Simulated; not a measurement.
## Co: single-point calculation

System: Co (P6₃/mmc, 2 atoms in the cell).
Method: DFT, LDA, PAW with the program's default frozen-core files, scalar-relativistic, spin-polarised.

Its volume is 0.79 times that of the source entry. It belongs to a series of runs on one base structure; here: volume scaled by 0.785, to set the pressure. Figures and captions count atoms from 1; the log counts them from 0 in places.

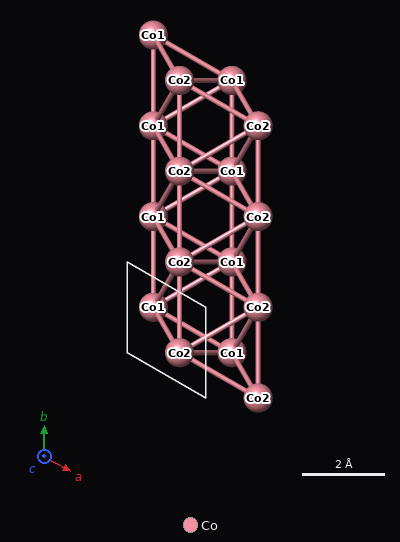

The structure (ball-and-stick view of the cell of the calculation, repeated 2 × 4 × 1, along the c axis; atoms are numbered from 1 in the order of the input). An atom can appear more than once, as a periodic image. Near neighbours in the periodic cell (some may lie outside the picture): Co has 12 Co at 2.22 to 2.24 Å.

Summary:

| quantity | value |
| --- | --- |
| outcome | converged |
| space group (tolerance 0.01 Å) | P6₃/mmc (194) |
| electrons treated | 34 |
| free energy | −10124.4531 eV |
| Fermi energy | 27.027 eV |
| net moment of the cell | 0.57 μB |
| integrated absolute moment | 0.60 μB |
| pressure | 103.30 GPa |
| largest force (length of the vector) | under 0.001 eV/Å |
| hardware | 2 threads of Arm Neoverse V2, 112 GiB of memory available, shared host |
| wall time | 35 s (CPU time 67 s) |
| peak memory | 0.94 GiB |

Notes:

The cell is under a pressure of 103 GPa at this level, so it is not at its equilibrium volume.

Input:
```yaml
crystal:
  lattice:
    - [2.2398720827, 0.0, 0.0]
    - [-1.1199360413, 1.9397861249, 0.0]
    - [0.0, 0.0, 3.6144990394]
  atoms:
    - { symbol: Co, position: [0.3333333333, 0.6666666667, 0.25], spin: 1.7 }
    - { symbol: Co, position: [0.6666666667, 0.3333333333, 0.75], spin: 1.7 }
magnetization:
  spin_polarized: true
kpoints:
  mp_grid: { grid: [20, 20, 11] }
scf:
  occupations: { method: fermi_dirac, width: 0.1 }
hamiltonian:
  xc: lda
  pseudopotentials: { kind: paw }
output:
  forces: true
  stress: true
  eigenvalues: true
```

Launched with:
```bash
dft run input.yaml --threads 2 --pin off --max-ram 7168MiB --backend cpu --events-out ev --progress --plain --runs-dir out
```

Log:
```
Engine: dft, aarch64-unknown-linux-gnu
Pseudopotentials: kind: paw
Pseudopotential: Co, paw, valence charge 17, recommended cutoff 420 eV (normal), Co.paw
Functional definition: SPW92
  exchange = slater_x
  correlation = pw_c
Crystal: 2 atoms, lattice volume = 15.705 Å³
Basis set: ecut = 420 eV, 313 PW (Γ)
Bands: 23, of which v1, the nominal top of the filled ones, is band 17 counted from 1 (16 counted from 0)
Symmetry: 24 space group operations
Space group: P63/mmc (ITA 194), of the structure as read, at distance tolerance 2.5e-5 Å
Magnetic group: BNS 194.263 (UNI 1493), of the structure as read, at distance tolerance 2.5e-5 Å
k-points: 264 of 4400
Non-local potential: Co, projectors of the file, l = 0: 3, l = 1: 2, l = 2: 3, l = 3: 1
PAW form: soft (Blöchl's): semilocal exchange-correlation on the pseudo side does not see the compensation charge
PAW frozen core: Co, regenerated for the run's functional, and the local potential with it (the file was generated under x = pbe(κ = 0.804, μ = 0.2195149727645171), c = pbe(β = 0.06672455060314922))
PAW one-centre angular grid: Co, 590 points (default); XC on 64 Gauss nodes
Initial density: superposition of atomic densities (chi_scale 0.1, normalization cell)
Starting moments: Σ|m| = 3.4 μB on 2 of 2 sites
Initial wavefunctions: pseudopotential atomic-orbital guess
Functional: x = slater, c = lda
SCF iter   1: F=—  HF=-10122.505083 eV  |F-HF|=—  |Δ(HF+E_count)|=         —  Δρ=2.90e-1 (↑2.90e-1 ↓8.45e-2)  dr2=5.21e0  dr2_m=4.36e0  M=1.071 μB ∫|m|=1.095 μB  β_m=0.30  ethr=3.10e-3  ⟨swp⟩=4.6  Hψ=44770  notcnv=0
Mixer restart at iter 1: flushing history
preconditioner: auto → none  [metal: Δε(μ)=0.004 eV  Ē_g=11.911 eV  σ=0.100 eV  W_gap=0.01  n_scr=2 (ndim 8)  ℏωp=39.8 eV  f_vac=0.000  D(μ)=3.20/eV (n_scr^D=54)  sad-step TF]
SCF iter   2: F=—  HF=-10121.031637 eV  |F-HF|=—  |Δ(HF+E_count)|=    1.47e0  Δρ=1.22e-1 (↑1.22e-1 ↓7.65e-2)  dr2=4.06e-1  dr2_m=1.35e0  M=1.316 μB ∫|m|=1.348 μB  β_m=0.41  ethr=3.10e-3  ⟨swp⟩=3.0  Hψ=27136  notcnv=0  defer=69
SCF iter   3: F=—  HF=-10123.273876 eV  |F-HF|=—  |Δ(HF+E_count)|=    2.24e0  Δρ=5.63e-2 (↑5.63e-2 ↓4.93e-2)  dr2=2.19e-2  dr2_m=3.94e-1  M=1.217 μB ∫|m|=1.261 μB  β_m=0.58  ethr=1.19e-3  ⟨swp⟩=2.9  Hψ=20023  notcnv=0  defer=69
SCF iter   4: F=—  HF=-10124.457828 eV  |F-HF|=—  |Δ(HF+E_count)|=    1.18e0  Δρ=2.00e-2 (↑4.19e-3 ↓2.00e-2)  dr2=3.48e-2  dr2_m=1.65e-2  M=1.012 μB ∫|m|=1.067 μB  β_m=0.79  ethr=6.43e-5  ⟨swp⟩=2.2  Hψ=24187  notcnv=0  defer=69
SCF iter   5: F=—  HF=-10124.437481 eV  |F-HF|=—  |Δ(HF+E_count)|=   2.03e-2  Δρ=2.51e-2 (↑2.51e-2 ↓4.64e-3)  dr2=6.65e-2  dr2_m=1.74e-2  M=0.730 μB ∫|m|=0.772 μB  β_m=0.79  ethr=6.43e-5  ⟨swp⟩=2.0  Hψ=24423  notcnv=0  defer=69
SCF iter   6: F=—  HF=-10124.454137 eV  |F-HF|=—  |Δ(HF+E_count)|=   1.67e-2  Δρ=1.47e-2 (↑1.47e-2 ↓2.19e-3)  dr2=1.82e-2  dr2_m=7.98e-3  M=0.730 μB ∫|m|=0.769 μB  β_m=0.89  ethr=6.43e-5  ⟨swp⟩=2.4  Hψ=22748  notcnv=0  defer=69
SCF iter   7: F=—  HF=-10124.453105 eV  |F-HF|=—  |Δ(HF+E_count)|=   1.03e-3  Δρ=2.24e-3 (↑2.24e-3 ↓3.63e-4)  dr2=3.81e-4  dr2_m=2.09e-4  M=0.693 μB ∫|m|=0.726 μB  β_m=0.95  ethr=5.36e-5  ⟨swp⟩=2.2  Hψ=19361  notcnv=0  defer=89
SCF iter   8: F=—  HF=-10124.453145 eV  |F-HF|=—  |Δ(HF+E_count)|=   4.05e-5  Δρ=1.71e-3 (↑1.71e-3 ↓1.66e-3)  dr2=6.83e-7  dr2_m=4.08e-4  M=0.668 μB ∫|m|=0.700 μB  β_m=0.97  ethr=1.12e-6  ⟨swp⟩=2.2  Hψ=20466  notcnv=0  defer=89
SCF iter   9: F=—  HF=-10124.453144 eV  |F-HF|=—  |Δ(HF+E_count)|=   1.18e-6  Δρ=1.54e-3 (↑1.54e-3 ↓1.50e-3)  dr2=3.55e-7  dr2_m=3.33e-4  M=0.660 μB ∫|m|=0.692 μB  β_m=0.99  ethr=2.01e-9  ⟨swp⟩=2.2  Hψ=21447  notcnv=0  defer=89
SCF iter  10: F=—  HF=-10124.453141 eV  |F-HF|=—  |Δ(HF+E_count)|=   2.71e-6  Δρ=1.01e-3 (↑1.01e-3 ↓1.00e-3)  dr2=1.63e-7  dr2_m=1.46e-4  M=0.635 μB ∫|m|=0.665 μB  β_m=0.99  ethr=1.04e-9  ⟨swp⟩=3.0  Hψ=26498  notcnv=0  defer=89
SCF iter  11: F=—  HF=-10124.453141 eV  |F-HF|=—  |Δ(HF+E_count)|=   2.24e-7  Δρ=3.70e-4 (↑3.70e-4 ↓3.48e-4)  dr2=1.92e-7  dr2_m=1.84e-5  M=0.597 μB ∫|m|=0.625 μB  β_m=0.78  ethr=4.79e-10  ⟨swp⟩=3.6  Hψ=33135  notcnv=0  defer=89
SCF iter  12: F=—  HF=-10124.453141 eV  |F-HF|=—  |Δ(HF+E_count)|=   1.94e-7  Δρ=1.44e-4 (↑1.34e-4 ↓1.44e-4)  dr2=6.01e-8  dr2_m=2.73e-6  M=0.581 μB ∫|m|=0.608 μB  β_m=0.66  ethr=4.79e-10  ⟨swp⟩=3.0  Hψ=26201  notcnv=0  defer=89
SCF iter  13: F=—  HF=-10124.453141 eV  |F-HF|=—  |Δ(HF+E_count)|=   6.98e-8  Δρ=3.44e-5 (↑3.44e-5 ↓3.38e-5)  dr2=3.71e-9  dr2_m=1.64e-7  M=0.573 μB ∫|m|=0.600 μB  β_m=0.83  ethr=1.77e-10  ⟨swp⟩=3.0  Hψ=25852  notcnv=0  defer=89
SCF iter  14: F=—  HF=-10124.453141 eV  |F-HF|=—  |Δ(HF+E_count)|=   6.87e-9  Δρ=3.80e-6 (↑3.80e-6 ↓1.04e-6)  dr2=7.35e-10  dr2_m=6.80e-10  M=0.571 μB ∫|m|=0.597 μB  β_m=0.91  ethr=1.09e-11  ⟨swp⟩=3.0  Hψ=26457  notcnv=0  defer=89
SCF iter  15: F=-10124.453141 eV  HF=-10124.453141 eV  |F-HF|=2.91e-11  |Δ(HF+E_count)|=  4.07e-10  Δρ=4.15e-7 (↑3.46e-7 ↓4.15e-7)  dr2=2.63e-11  dr2_m=3.46e-12  M=0.570 μB ∫|m|=0.597 μB  ethr=2.16e-12  ⟨swp⟩=2.2  Hψ=36073  notcnv=0
SCF 1 converged in 15 iterations: F = -10124.453141 eV  dr2 = 2.63e-11
  greatest PAW one-centre occupation: 1.001 electrons in one spin orbital (limit 2), on the Co atom at site 1 (counted from 0), in its partial waves of l = 1
Initial density: read from a saved state, or passed on in memory by an earlier SCF of this step, an earlier step, the calling program or the single point that the run made first
Starting moments: Σ|m| = 3.4 μB on 2 of 2 sites; this step starts from the density that it was given
Initial wavefunctions: those read from a saved state, or passed on in memory by an earlier step or the calling program
iter 1 solved again at ethr=1.00e-12 eV; its pass at ethr=2.94e-6 eV (dr2=2.64e-11 eV) is discarded
SCF iter   1: F=—  HF=-10124.453141 eV  |F-HF|=—  |Δ(HF+E_count)|=         —  Δρ=4.15e-7 (↑3.45e-7 ↓4.15e-7)  dr2=2.64e-11  dr2_m=3.36e-12  M=0.570 μB ∫|m|=0.597 μB  ethr=1.00e-12  ⟨swp⟩=1.0  Hψ=60867  notcnv=0
preconditioner: auto → none  [metal: Δε(μ)=0.006 eV  Ē_g=12.427 eV  σ=0.100 eV  W_gap=0.02  n_scr=2 (ndim 8)  ℏωp=39.8 eV  f_vac=0.000  D(μ)=3.67/eV (n_scr^D=72)]
SCF iter   2: F=—  HF=-10124.453141 eV  |F-HF|=—  |Δ(HF+E_count)|=   6.54e-8  Δρ=2.26e-5 (↑2.26e-5 ↓1.33e-5)  dr2=6.12e-8  dr2_m=1.73e-8  M=0.576 μB ∫|m|=0.603 μB  ethr=2.94e-10  ⟨swp⟩=1.7  Hψ=47707  notcnv=0
SCF iter   3: F=—  HF=-10124.453141 eV  |F-HF|=—  |Δ(HF+E_count)|=   6.05e-8  Δρ=7.79e-6 (↑7.79e-6 ↓1.54e-6)  dr2=6.58e-9  dr2_m=1.52e-9  M=0.572 μB ∫|m|=0.599 μB  ethr=2.94e-10  ⟨swp⟩=1.0  Hψ=28039  notcnv=0
SCF iter   4: F=-10124.453141 eV  HF=-10124.453141 eV  |F-HF|=1.82e-11  |Δ(HF+E_count)|=   4.90e-9  Δρ=3.37e-7 (↑3.12e-7 ↓3.37e-7)  dr2=2.69e-11  dr2_m=1.76e-12  M=0.570 μB ∫|m|=0.597 μB  ethr=3.21e-11  ⟨swp⟩=1.0  Hψ=26400  notcnv=0
an SCF along what the orbitals of the run's state read of its open shells (or to have them read: on a GPU, or by another smearing), with the run's symmetry operations kept, reached no lower state that the run goes on to. This is no proof of a minimum
SCF converged after 15 iterations
Magnetization: 0.5703 μB (17.2851 up, 16.7149 down)
Absolute magnetization: 0.5977 μB (∫|ρ↑−ρ↓|, with the PAW one-centre terms)
Spin contamination: 0.0010 ħ² per cell (⟨S²⟩ above its minimum at these occupations)
Per-site moments (μB) at R_I (Å): [(0.2910254123427726, 0.9166872278559574), (0.2910254123427721, 0.9166872278559574)]
Free energy (F): -10124.453141 eV
Harris-Foulkes:  -10124.453141 eV  (|F-HF|=2.91e-11)
Internal energy: -10124.333238 eV  (E = F + TS)
E sigma→0 (E₀):  -10124.393190 eV
Entropy (-TS):   -0.119904 eV (-59.952 meV/atom)
Fermi energy:    27.027321 eV
--- Per-component energies (eV) ---
  E_band       = -227.653939
  E_kinetic    = 933.553939
  E_local      = -4726.929668  (includes V_loc(G=0)·N_el)
  E_nonlocal   = 922.837491
  E_hartree    = 2026.889576
  E_xc         = -323.892963
  E_vxc        = -420.622479  (∫ρ·V_xc dr)
  E_paw        = -2910.774066  (= ΣΔE_a)
  E_vpaw       = -990.272071  (= ΣTr[D̂ρ^β])
  E_aug_tail   = 0.000072  (compensation charges beyond the density's cutoff)
  E_ewald      = -6046.854119
  E_core_change = 0.836501  (= ΣΔE_core)
  E_smearing   = -0.119904  (= −TS)
  E_closure    = 0.000000  (closes the sum)
  Σ components = -10124.453141   (vs F -10124.453141, Δ=0.00e0)
--- Forces (eV/Å), atoms counted from 1 ---
  atom   1  Co    -0.00000000    -0.00000000    -0.00000000
  atom   2  Co     0.00000000     0.00000000     0.00000000
  max |Σ_I F_I| component: 1.85e-17 eV/Å
--- Stress (GPa, compression-positive) ---
      103.032374      -0.000000       0.000000
       -0.000000     103.032374      -0.000000
        0.000000      -0.000000     103.824627
  P = ⅓ Tr σ = 103.2965 GPa (1032.965 kbar)
--- Band table (eV; the first three rows and the last of 528) ---
  k-point 0 ↑: bands = ["-68.2426", "-68.0012", "-32.3911", "-31.4691", "-31.4691", "-31.3453", "-31.3279", "-31.3279", "15.8363", "19.9781", "23.9576", "23.9876", "23.9876", "24.5557", "24.5557", "25.1396", "25.1396", "26.6826", "27.0255", "27.0255", "36.8837", "51.1094", "55.2083"]
  k-point 1 ↑: bands = ["-68.2377", "-68.0061", "-32.3706", "-31.4662", "-31.4662", "-31.3672", "-31.3308", "-31.3308", "15.9456", "19.9779", "23.9177", "23.9468", "23.9468", "24.5137", "24.5137", "25.2330", "25.2330", "26.3419", "27.0222", "27.0222", "37.3842", "51.0135", "54.9532"]
  k-point 2 ↑: bands = ["-68.2236", "-68.0204", "-32.3105", "-31.4579", "-31.4579", "-31.4310", "-31.3391", "-31.3391", "16.2677", "19.9565", "23.8055", "23.8654", "23.8654", "24.4001", "24.4001", "25.4676", "25.4676", "25.5179", "27.0024", "27.0024", "38.7036", "50.7317", "54.0868"]
  k-point 263 ↓: bands = ["-67.6087", "-67.6068", "-31.8186", "-31.8129", "-31.5971", "-31.5519", "-31.1763", "-31.1697", "21.8127", "21.9531", "22.3507", "22.3799", "23.5728", "23.5956", "25.3750", "25.5971", "27.3949", "27.4454", "34.7451", "34.7860", "36.9730", "37.7313", "40.7239"]
```
